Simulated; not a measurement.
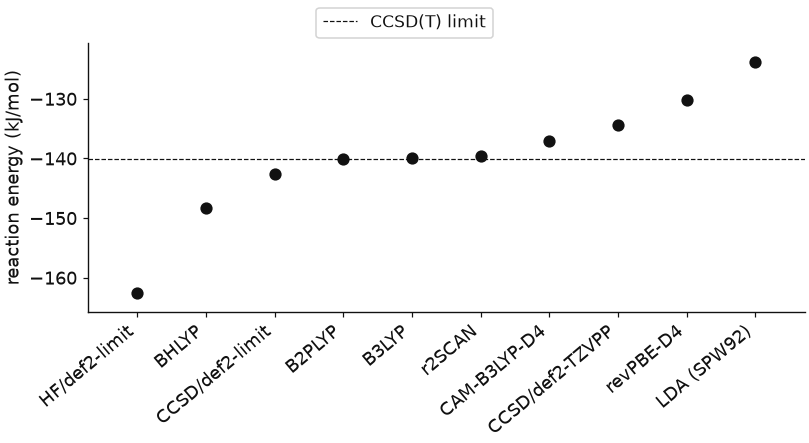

Electronic reaction energy of CH₄BrFSn (F[CH2][SnH2][Br]) + HBr (Br) → SnH₂Br₂ ([Br][SnH2][Br]) + CH₃F (CF) (SMILES in brackets) at several levels (functionals in def2-TZVPP unless a basis is named), isolated molecules at PBE0-D4 triple-zeta geometries, minima by their frequencies, no zero-point or thermal terms. The line is frozen-core CCSD(T) at the basis limit (MP2 extrapolated from triple and quadruple zeta, plus CCSD(T) less MP2 in a smaller set). B2PLYP holds a correlation term that converges slowly with the basis, so part of the distance to the limit is basis error. No dispersion term is added to BHLYP, B2PLYP, B3LYP and r2SCAN. The distance of CCSD/def2-TZVPP to the limit includes basis error. Core potentials past Kr. The limit lies 8.3 kJ/mol from CCSD(T)/def2-TZVPP, so the line itself is uncertain by a part of that.

What do zero-point energy and temperature add?

Zero-point change 12.8 kJ/mol; at 298.15 K and 1 bar the CCSD(T) limit plus thermal terms gives an enthalpy of reaction of −129.4 and a free energy of −127.2 kJ/mol (harmonic PBE0-D4 modes, ideal gas).

Give the values.

```
          level  kJ/mol  less CCSD(T) limit
  HF/def2-limit  −162.6               −22.5
          BHLYP  −148.3                −8.2
CCSD/def2-limit  −142.7                −2.5
         B2PLYP  −140.1                 0.1
          B3LYP  −139.9                 0.3
         r2SCAN  −139.6                 0.6
   CAM-B3LYP-D4  −137.1                 3.0
CCSD/def2-TZVPP  −134.4                 5.8
      revPBE-D4  −130.2                10.0
    LDA (SPW92)  −123.8                16.3
  CCSD(T) limit  −140.1                 0.0
```

Note: no scalar relativity up to krypton; outer-core shells are correlated without core-valence functions, which makes the correlated values less sure; spin-orbit coupling is left out, and with Sn it can shift these values; one conformer of each flexible molecule.
